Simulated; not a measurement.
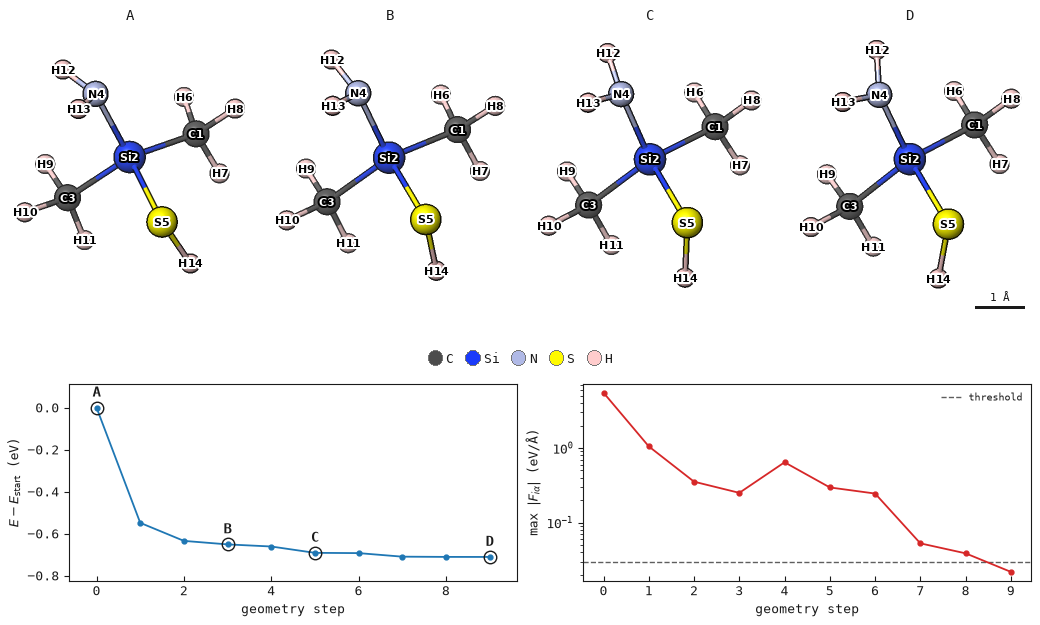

Frames of a relaxation of C₂H₉NSSi (coarse preliminary run), marked on the history of the run. Style: ball-and-stick. Shown at a tilt.

The start comes from a force field.

Level of theory: RKS PBE-D4/def2-SVP. Set-up: force threshold 0.03 eV/Å; at most 200 steps.

Question: Describe the path.

Answer: After 9 geometry steps the energy has fallen by 0.711 eV. The largest force component goes from 5.5 to 0.022 eV/Å. The largest move after the best rigid fit is that of H12, 0.84 Å. Largest moves by element: H 0.84 Å, C 0.19 Å, S 0.14 Å, N 0.09 Å, Si 0.05 Å. Near-neighbour distances that change, for instance: N4–H13 0.921 → 1.022 Å, C1–Si2 1.792 → 1.883 Å, Si2–C3 1.826 → 1.893 Å, C1–H8 1.156 → 1.108 Å. Among the angles between lasting bonds that change: Si2–N4–H12 109.6° → 119.7°, Si2–N4–H13 110.5° → 120.5°, C1–Si2–N4 114.4° → 106.7°. Among other motions, groups turn about Si2–N4 by about 40°, Si2–S5 by about 40°. Cost: 17 s on 4 threads of Arm Neoverse V1, with other jobs on the host. From step 0 to 3: H14 moves most (0.33 Å), energy −0.651 eV. From step 3 to 5: H12 moves most (0.36 Å), energy −0.040 eV. From step 5 to 9: H12 moves most (0.21 Å), energy −0.020 eV.
